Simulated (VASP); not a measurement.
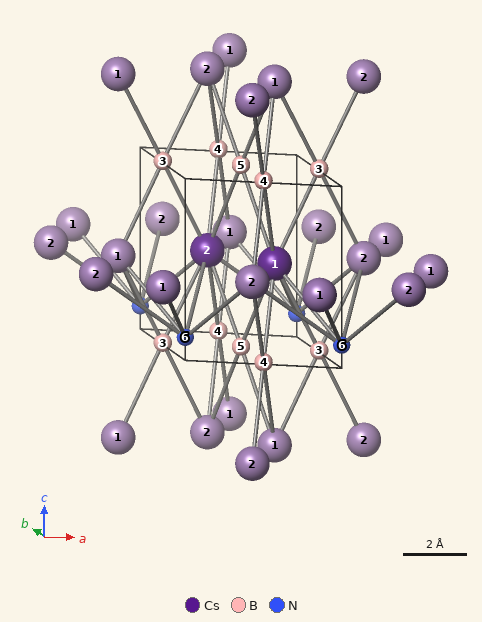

The starting structure (ball-and-stick view of the cell of the calculation, seen slightly off an axis; neighbours outside the cell are drawn fainter; atoms are numbered from 1 in the order of the input).

**Cs2B3N: geometry relaxation (part 1 of 5)**

The run: geometry relaxation of Cs2B3N (P6mm, 6 atoms in the cell). Method and program: Kohn-Sham DFT of a periodic cell, LDA, VASP PAW LDA potentials, recommended, no spin polarisation (VASP 6.6.1).

The structure was built on a prototype by a generator; it need not be a known phase. The run did not end well. It belongs to a series of runs on one base structure; here: pressure_gpa = 5.

### INCAR
```
SYSTEM = Cs2B3N
PREC = Accurate ; ENCUT = 600
EDIFF = 1E-6 ; ISMEAR = -1
SIGMA = 0.05 ; LREAL = .False.
LASPH = .True. ; NELM = 60
ALGO = Normal ; ISIF = 3
LWAVE = .False. ; LCHARG = .False.
IBRION = 2 ; NSW = 40
EDIFFG = -0.005 ; PSTRESS = 50
```

### KPOINTS
```
regular mesh
0
Gamma
  5 5 4
  0 0 0
```

### POSCAR
```
Cs2B3N
1.0
    5.1285700000      0.0000000000      0.0000000000
   -2.5642800000      4.4414700000      0.0000000000
    0.0000000000      0.0000000000      5.9106900000
Cs B N
2 3 1
Direct
    0.6666700000      0.3333300000      0.5042500000
    0.3333300000      0.6666700000      0.5042500000
    0.0000000000      0.5000000000      0.0114300000
    0.5000000000      0.0000000000      0.0114300000
    0.5000000000      0.5000000000      0.0114300000
    0.0000000000      0.0000000000      0.1272100000
```

Launched with:
```bash
cat potpaw_LDA.64/Cs_sv/POTCAR potpaw_LDA.64/B/POTCAR potpaw_LDA.64/N/POTCAR > POTCAR
mpirun -np 1 vasp_std > vasp.out
```

### OSZICAR
```
N       E                     dE             d eps       ncg     rms          rms(c)
DAV:   1     0.185713110935E+03    0.18571E+03   -0.14752E+04  1080   0.153E+03
DAV:   2    -0.159552261436E+01   -0.18731E+03   -0.18117E+03  1432   0.233E+02
DAV:   3    -0.187899954518E+02   -0.17194E+02   -0.16657E+02  1336   0.748E+01
DAV:   4    -0.193954409150E+02   -0.60545E+00   -0.59382E+00  1492   0.134E+01
DAV:   5    -0.194106249984E+02   -0.15184E-01   -0.15145E-01  1448   0.176E+00    0.743E+00
DAV:   6    -0.219823270783E+02   -0.25717E+01   -0.39116E+01  1408   0.206E+01    0.145E+01
DAV:   7    -0.178489216339E+02    0.41334E+01   -0.88905E+00  1516   0.111E+01    0.196E+00
DAV:   8    -0.178318858211E+02    0.17036E-01   -0.11114E+00  1360   0.471E+00    0.899E-01
DAV:   9    -0.178033937402E+02    0.28492E-01   -0.10351E-01  1544   0.143E+00    0.408E-01
DAV:  10    -0.178019186665E+02    0.14751E-02   -0.15875E-02  1432   0.618E-01    0.145E-01
DAV:  11    -0.178013189794E+02    0.59969E-03   -0.37010E-03  1536   0.314E-01    0.731E-02
DAV:  12    -0.178013193865E+02   -0.40709E-06   -0.31484E-04  1320   0.957E-02    0.253E-02
DAV:  13    -0.178013216746E+02   -0.22881E-05   -0.94715E-05  1516   0.424E-02    0.151E-02
DAV:  14    -0.178013189841E+02    0.26905E-05   -0.19530E-05  1476   0.216E-02    0.318E-03
DAV:  15    -0.178013192642E+02   -0.28014E-06   -0.28875E-06  1228   0.772E-03
   1 F= -.13599662E+02 E0= -.13581617E+02  d E =-.135997E+02
       N       E                     dE             d eps       ncg     rms          rms(c)
DAV:   1    -0.222813355331E+02   -0.44800E+01   -0.10040E+02  1088   0.636E+01    0.120E+01
DAV:   2    -0.206676388394E+02    0.16137E+01   -0.22086E+01  1436   0.233E+01    0.100E+01
DAV:   3    -0.183487920099E+02    0.23188E+01   -0.13265E+01  1392   0.152E+01    0.377E+00
DAV:   4    -0.178506555232E+02    0.49814E+00   -0.23148E+00  1120   0.836E+00    0.943E-01
DAV:   5    -0.178511568709E+02   -0.50135E-03   -0.11746E-01  1456   0.191E+00    0.584E-01
DAV:   6    -0.178485569526E+02    0.25999E-02   -0.10732E-02  1572   0.567E-01    0.203E-01
DAV:   7    -0.178483169407E+02    0.24001E-03   -0.17201E-03  1472   0.225E-01    0.709E-02
DAV:   8    -0.178483044961E+02    0.12445E-04   -0.20015E-04  1488   0.821E-02    0.216E-02
DAV:   9    -0.178482962740E+02    0.82221E-05   -0.25543E-05  1324   0.338E-02    0.519E-03
DAV:  10    -0.178482959318E+02    0.34214E-06   -0.27529E-06   940   0.986E-03
   2 F= -.14335801E+02 E0= -.14322436E+02  d E =-.736139E+00
       N       E                     dE             d eps       ncg     rms          rms(c)
DAV:   1    -0.178289541218E+02    0.19342E-01   -0.36164E-01  1088   0.369E+00    0.748E-01
DAV:   2    -0.178257305172E+02    0.32236E-02   -0.11697E-01  1492   0.164E+00    0.757E-01
DAV:   3    -0.178143771831E+02    0.11353E-01   -0.59848E-02  1480   0.973E-01    0.246E-01
DAV:   4    -0.178122330501E+02    0.21441E-02   -0.94498E-03  1208   0.543E-01    0.445E-02
DAV:   5    -0.178122520672E+02   -0.19017E-04   -0.43463E-04  1456   0.120E-01    0.341E-02
DAV:   6    -0.178122415694E+02    0.10498E-04   -0.30956E-05  1476   0.306E-02    0.180E-02
DAV:   7    -0.178122389175E+02    0.26519E-05   -0.51863E-06  1212   0.153E-02    0.568E-03
DAV:   8    -0.178122383350E+02    0.58242E-06   -0.33605E-06  1088   0.851E-03
   3 F= -.14338836E+02 E0= -.14325882E+02  d E =-.739174E+00
       N       E                     dE             d eps       ncg     rms          rms(c)
DAV:   1    -0.179126103207E+02   -0.10037E+00   -0.45751E+00  1160   0.134E+01    0.150E+00
DAV:   2    -0.178752019365E+02    0.37408E-01   -0.42761E-01  1528   0.343E+00    0.146E+00
DAV:   3    -0.178341113149E+02    0.41091E-01   -0.25267E-01  1472   0.205E+00    0.640E-01
DAV:   4    -0.178182791122E+02    0.15832E-01   -0.61828E-02  1520   0.141E+00    0.118E-01
DAV:   5    -0.178182246275E+02    0.54485E-04   -0.35736E-03  1212   0.375E-01    0.641E-02
DAV:   6    -0.178181917964E+02    0.32831E-04   -0.33128E-04  1516   0.848E-02    0.279E-02
DAV:   7    -0.178181871404E+02    0.46560E-05   -0.16599E-05  1432   0.232E-02    0.101E-02
DAV:   8    -0.178181869181E+02    0.22235E-06   -0.22334E-06  1000   0.103E-02
   4 F= -.14379159E+02 E0= -.14369307E+02  d E =-.403229E-01
       N       E                     dE             d eps       ncg     rms          rms(c)
DAV:   1    -0.178448857781E+02   -0.26699E-01   -0.19665E+00  1160   0.883E+00    0.986E-01
DAV:   2    -0.178291179021E+02    0.15768E-01   -0.19544E-01  1552   0.231E+00    0.975E-01
DAV:   3    -0.178110218560E+02    0.18096E-01   -0.11261E-01  1452   0.135E+00    0.417E-01
DAV:   4    -0.178043059300E+02    0.67159E-02   -0.27158E-02  1528   0.936E-01    0.808E-02
DAV:   5    -0.178042655132E+02    0.40417E-04   -0.15980E-03  1244   0.250E-01    0.419E-02
DAV:   6    -0.178042522248E+02    0.13288E-04   -0.14722E-04  1520   0.575E-02    0.185E-02
DAV:   7    -0.178042502809E+02    0.19439E-05   -0.76601E-06  1444   0.161E-02    0.646E-03
DAV:   8    -0.178042501660E+02    0.11488E-06   -0.97628E-07   656   0.696E-03
   5 F= -.14388228E+02 E0= -.14378290E+02  d E =-.493926E-01
       N       E                     dE             d eps       ncg     rms          rms(c)
DAV:   1    -0.178014761142E+02    0.27742E-02   -0.87456E-02  1160   0.186E+00    0.206E-01
DAV:   2    -0.178007548755E+02    0.72124E-03   -0.85662E-03  1588   0.488E-01    0.203E-01
DAV:   3    -0.177999779675E+02    0.77691E-03   -0.49470E-03  1484   0.281E-01    0.891E-02
DAV:   4    -0.177996779847E+02    0.29998E-03   -0.12299E-03  1544   0.197E-01    0.185E-02
DAV:   5    -0.177996748078E+02    0.31769E-05   -0.74188E-05  1308   0.533E-02    0.867E-03
DAV:   6    -0.177996742300E+02    0.57778E-06   -0.56706E-06  1268   0.122E-02
   6 F= -.14388554E+02 E0= -.14378098E+02  d E =-.497179E-01
       N       E                     dE             d eps       ncg     rms          rms(c)
DAV:   1    -0.178005812961E+02   -0.90649E-03   -0.10704E+00  1080   0.638E+00    0.225E-01
DAV:   2    -0.178026037865E+02   -0.20225E-02   -0.27679E-02  1364   0.852E-01    0.174E-01
DAV:   3    -0.178020655678E+02    0.53822E-03   -0.35005E-03  1504   0.264E-01    0.603E-02
DAV:   4    -0.178019942092E+02    0.71359E-04   -0.28782E-04  1500   0.960E-02    0.304E-02
DAV:   5    -0.178019763906E+02    0.17819E-04   -0.72132E-05  1364   0.521E-02    0.113E-02
DAV:   6    -0.178019759147E+02    0.47592E-06   -0.14056E-05  1480   0.194E-02    0.464E-03
DAV:   7    -0.178019756261E+02    0.28860E-06   -0.72754E-07   636   0.587E-03
   7 F= -.14393729E+02 E0= -.14382505E+02  d E =-.517518E-02
       N       E                     dE             d eps       ncg     rms          rms(c)
DAV:   1    -0.177921148498E+02    0.98611E-02   -0.95853E+00  1080   0.191E+01    0.725E-01
DAV:   2    -0.178146575599E+02   -0.22543E-01   -0.29616E-01  1436   0.273E+00    0.690E-01
DAV:   3    -0.178061985764E+02    0.84590E-02   -0.44686E-02  1452   0.905E-01    0.172E-01
DAV:   4    -0.178056852921E+02    0.51328E-03   -0.26999E-03  1312   0.310E-01    0.989E-02
DAV:   5    -0.178055185388E+02    0.16675E-03   -0.89811E-04  1680   0.168E-01    0.438E-02
DAV:   6    -0.178055043464E+02    0.14192E-04   -0.19184E-04  1480   0.672E-02    0.165E-02
DAV:   7    -0.178055020055E+02    0.23409E-05   -0.17453E-05  1556   0.220E-02    0.586E-03
DAV:   8    -0.178055013490E+02    0.65646E-06   -0.32482E-06  1076   0.119E-02
   8 F= -.14405869E+02 E0= -.14391557E+02  d E =-.173155E-01
       N       E                     dE             d eps       ncg     rms          rms(c)
DAV:   1    -0.177377320511E+02    0.67770E-01   -0.37688E+01  1080   0.381E+01    0.167E+00
DAV:   2    -0.178648419700E+02   -0.12711E+00   -0.15658E+00  1436   0.615E+00    0.184E+00
DAV:   3    -0.178061548212E+02    0.58687E-01   -0.25444E-01  1464   0.215E+00    0.397E-01
DAV:   4    -0.178046216222E+02    0.15332E-02   -0.13710E-02  1188   0.682E-01    0.248E-01
DAV:   5    -0.178036890387E+02    0.93258E-03   -0.37865E-03  1588   0.356E-01    0.915E-02
DAV:   6    -0.178036622299E+02    0.26809E-04   -0.78399E-04  1460   0.140E-01    0.343E-02
DAV:   7    -0.178036547069E+02    0.75230E-05   -0.42929E-05  1264   0.383E-02    0.127E-02
DAV:   8    -0.178036518179E+02    0.28890E-05   -0.95865E-06  1340   0.210E-02    0.412E-03
DAV:   9    -0.178036520767E+02   -0.25873E-06   -0.36802E-06  1120   0.988E-03
   9 F= -.14421218E+02 E0= -.14403089E+02  d E =-.326647E-01
       N       E                     dE             d eps       ncg     rms          rms(c)
DAV:   1    -0.173006426696E+02    0.50301E+00   -0.14148E+02  1080   0.746E+01    0.476E+00
DAV:   2    -0.181330575253E+02   -0.83241E+00   -0.96274E+00  1348   0.150E+01    0.483E+00
DAV:   3    -0.177745114196E+02    0.35855E+00   -0.14890E+00  1448   0.523E+00    0.139E+00
DAV:   4    -0.177705168722E+02    0.39945E-02   -0.63088E-02  1216   0.144E+00    0.972E-01
DAV:   5    -0.177649054530E+02    0.56114E-02   -0.18147E-02  1560   0.786E-01    0.368E-01
DAV:   6    -0.177643025385E+02    0.60291E-03   -0.59352E-03  1460   0.361E-01    0.111E-01
DAV:   7    -0.177642715882E+02    0.30950E-04   -0.33749E-04  1220   0.107E-01    0.234E-02
DAV:   8    -0.177642670621E+02    0.45261E-05   -0.24815E-05  1576   0.302E-02    0.114E-02
DAV:   9    -0.177642670963E+02   -0.34263E-07   -0.73171E-06  1324   0.151E-02
  10 F= -.14416108E+02 E0= -.14400939E+02  d E =-.275547E-01
       N       E                     dE             d eps       ncg     rms          rms(c)
DAV:   1    -0.176711929343E+02    0.93074E-01   -0.51879E+01  1080   0.443E+01    0.173E+00
DAV:   2    -0.178040111770E+02   -0.13282E+00   -0.16079E+00  1228   0.655E+00    0.830E-01
DAV:   3    -0.177999604876E+02    0.40507E-02   -0.71509E-02  1440   0.142E+00    0.530E-01
DAV:   4    -0.177971361117E+02    0.28244E-02   -0.17891E-02  1556   0.630E-01    0.383E-01
DAV:   5    -0.177950202561E+02    0.21159E-02   -0.79277E-03  1404   0.501E-01    0.647E-02
DAV:   6    -0.177950733392E+02   -0.53083E-04   -0.96715E-04  1256   0.174E-01    0.404E-02
DAV:   7    -0.177950597307E+02    0.13608E-04   -0.50068E-05  1480   0.382E-02    0.212E-02
DAV:   8    -0.177950542091E+02    0.55217E-05   -0.22289E-05  1364   0.304E-02    0.275E-03
DAV:   9    -0.177950546560E+02   -0.44691E-06   -0.42983E-06  1160   0.108E-02
  11 F= -.14426575E+02 E0= -.14410133E+02  d E =-.380213E-01
       N       E                     dE             d eps       ncg     rms          rms(c)
DAV:   1    -0.177968037967E+02   -0.17496E-02   -0.15899E-01  1080   0.243E+00    0.873E-02
DAV:   2    -0.177969953200E+02   -0.19152E-03   -0.35058E-03  1304   0.310E-01    0.538E-02
DAV:   3    -0.177969495194E+02    0.45801E-04   -0.34450E-04  1508   0.907E-02    0.316E-02
DAV:   4    -0.177969227301E+02    0.26789E-04   -0.78934E-05  1508   0.478E-02    0.125E-02
DAV:   5    -0.177969180444E+02    0.46857E-05   -0.16507E-05  1364   0.250E-02    0.374E-03
DAV:   6    -0.177969180228E+02    0.21643E-07   -0.17226E-06   912   0.734E-03
  12 F= -.14428525E+02 E0= -.14412420E+02  d E =-.195016E-02
       N       E                     dE             d eps       ncg     rms          rms(c)
DAV:   1    -0.178011108307E+02   -0.41928E-02   -0.14284E+00  1080   0.727E+00    0.264E-01
DAV:   2    -0.178029706411E+02   -0.18598E-02   -0.32511E-02  1332   0.939E-01    0.180E-01
DAV:   3    -0.178024436188E+02    0.52702E-03   -0.34647E-03  1516   0.286E-01    0.924E-02
DAV:   4    -0.178021995306E+02    0.24409E-03   -0.65064E-04  1576   0.143E-01    0.370E-02
DAV:   5    -0.178021571833E+02    0.42347E-04   -0.14450E-04  1324   0.740E-02    0.116E-02
DAV:   6    -0.178021571188E+02    0.64509E-07   -0.17504E-05  1380   0.218E-02    0.637E-03
DAV:   7    -0.178021566894E+02    0.42941E-06   -0.14011E-06   796   0.692E-03
  13 F= -.14434037E+02 E0= -.14418859E+02  d E =-.746231E-02
       N       E                     dE             d eps       ncg     rms          rms(c)
DAV:   1    -0.178062006248E+02   -0.40435E-02   -0.56953E+00  1080   0.145E+01    0.539E-01
DAV:   2    -0.178148826408E+02   -0.86820E-02   -0.13979E-01  1348   0.192E+00    0.416E-01
DAV:   3    -0.178120262447E+02    0.28564E-02   -0.16118E-02  1524   0.603E-01    0.181E-01
DAV:   4    -0.178110427688E+02    0.98348E-03   -0.23087E-03  1536   0.281E-01    0.772E-02
DAV:   5    -0.178108539173E+02    0.18885E-03   -0.64709E-04  1356   0.155E-01    0.241E-02
DAV:   6    -0.178108529982E+02    0.91910E-06   -0.71488E-05  1376   0.454E-02    0.130E-02
DAV:   7    -0.178108512180E+02    0.17802E-05   -0.65715E-06  1400   0.146E-02    0.353E-03
DAV:   8    -0.178108512121E+02    0.59251E-08   -0.11330E-06   840   0.646E-03
  14 F= -.14443338E+02 E0= -.14429611E+02  d E =-.167628E-01
       N       E                     dE             d eps       ncg     rms          rms(c)
DAV:   1    -0.177973502662E+02    0.13501E-01   -0.22547E+01  1080   0.288E+01    0.118E+00
DAV:   2    -0.178462307867E+02   -0.48881E-01   -0.69408E-01  1400   0.416E+00    0.111E+00
DAV:   3    -0.178264725515E+02    0.19758E-01   -0.92356E-02  1464   0.137E+00    0.374E-01
DAV:   4    -0.178228069774E+02    0.36656E-02   -0.82265E-03  1324   0.561E-01    0.189E-01
DAV:   5    -0.178217805476E+02    0.10264E-02   -0.41685E-03  1580   0.367E-01    0.601E-02
DAV:   6    -0.178217601915E+02    0.20356E-04   -0.49582E-04  1408   0.122E-01    0.304E-02
DAV:   7    -0.178217511506E+02    0.90409E-05   -0.45604E-05  1440   0.383E-02    0.919E-03
DAV:   8    -0.178217507031E+02    0.44749E-06   -0.90035E-06  1352   0.189E-02
  15 F= -.14455686E+02 E0= -.14443389E+02  d E =-.291114E-01
       N       E                     dE             d eps       ncg     rms          rms(c)
DAV:   1    -0.176494012909E+02    0.17235E+00   -0.86920E+01  1080   0.567E+01    0.306E+00
DAV:   2    -0.180007691727E+02   -0.35137E+00   -0.42818E+00  1396   0.100E+01    0.328E+00
DAV:   3    -0.178451080328E+02    0.15566E+00   -0.63007E-01  1440   0.341E+00    0.100E+00
DAV:   4    -0.178333189837E+02    0.11789E-01   -0.36583E-02  1276   0.115E+00    0.619E-01
DAV:   5    -0.178261967568E+02    0.71222E-02   -0.23521E-02  1492   0.899E-01    0.154E-01
DAV:   6    -0.178261234331E+02    0.73324E-04   -0.33403E-03  1368   0.321E-01    0.711E-02
DAV:   7    -0.178260933491E+02    0.30084E-04   -0.19803E-04  1312   0.804E-02    0.243E-02
DAV:   8    -0.178260909935E+02    0.23556E-05   -0.32650E-05  1312   0.333E-02    0.529E-03
DAV:   9    -0.178260909874E+02    0.60788E-08   -0.47729E-06  1284   0.127E-02
  16 F= -.14463882E+02 E0= -.14451233E+02  d E =-.373067E-01
       N       E                     dE             d eps       ncg     rms          rms(c)
DAV:   1    -0.178114863698E+02    0.14605E-01   -0.12299E+01  1080   0.207E+01    0.891E-01
DAV:   2    -0.178286442551E+02   -0.17158E-01   -0.31224E-01  1312   0.278E+00    0.673E-01
DAV:   3    -0.178209879957E+02    0.76563E-02   -0.43073E-02  1512   0.102E+00    0.302E-01
DAV:   4    -0.178185634355E+02    0.24246E-02   -0.60623E-03  1528   0.460E-01    0.118E-01
DAV:   5    -0.178181589721E+02    0.40446E-03   -0.16962E-03  1304   0.254E-01    0.397E-02
DAV:   6    -0.178181552647E+02    0.37074E-05   -0.16534E-04  1412   0.735E-02    0.206E-02
DAV:   7    -0.178181512281E+02    0.40366E-05   -0.19662E-05  1376   0.274E-02    0.414E-03
DAV:   8    -0.178181513368E+02   -0.10870E-06   -0.30489E-06  1132   0.106E-02
  17 F= -.14474282E+02 E0= -.14462012E+02  d E =-.104006E-01
       N       E                     dE             d eps       ncg     rms          rms(c)
DAV:   1    -0.178152006547E+02    0.29506E-02   -0.33150E-01  1080   0.340E+00    0.135E-01
DAV:   2    -0.178155178267E+02   -0.31717E-03   -0.66981E-03  1296   0.417E-01    0.701E-02
DAV:   3    -0.178154447678E+02    0.73059E-04   -0.64133E-04  1544   0.129E-01    0.527E-02
DAV:   4    -0.178153833428E+02    0.61425E-04   -0.21909E-04  1488   0.756E-02    0.204E-02
DAV:   5    -0.178153717701E+02    0.11573E-04   -0.48044E-05  1440   0.418E-02    0.564E-03
DAV:   6    -0.178153718153E+02   -0.45138E-07   -0.42787E-06  1228   0.122E-02
  18 F= -.14474509E+02 E0= -.14462248E+02  d E =-.106277E-01
       N       E                     dE             d eps       ncg     rms          rms(c)
DAV:   1    -0.178148416393E+02    0.53013E-03   -0.33823E-01  1080   0.352E+00    0.255E-01
DAV:   2    -0.178137127544E+02    0.11289E-02   -0.12121E-02  1304   0.670E-01    0.141E-01
DAV:   3    -0.178129120239E+02    0.80073E-03   -0.20712E-03  1488   0.259E-01    0.750E-02
DAV:   4    -0.178128309233E+02    0.81101E-04   -0.86249E-04  1452   0.135E-01    0.408E-02
DAV:   5    -0.178128046944E+02    0.26229E-04   -0.12113E-04  1484   0.508E-02    0.129E-02
DAV:   6    -0.178128036451E+02    0.10494E-05   -0.88224E-06  1256   0.179E-02    0.560E-03
DAV:   7    -0.178128034757E+02    0.16940E-06   -0.48306E-07   656   0.489E-03
  19 F= -.14482495E+02 E0= -.14470547E+02  d E =-.798579E-02
```

Run time: the LDA cell relaxation behind this (6 atoms in its input) lasted 22 min of wall time on one MPI rank of Intel Xeon 6975P-C (Granite Rapids). The host was shared with other jobs, which can slow a run.
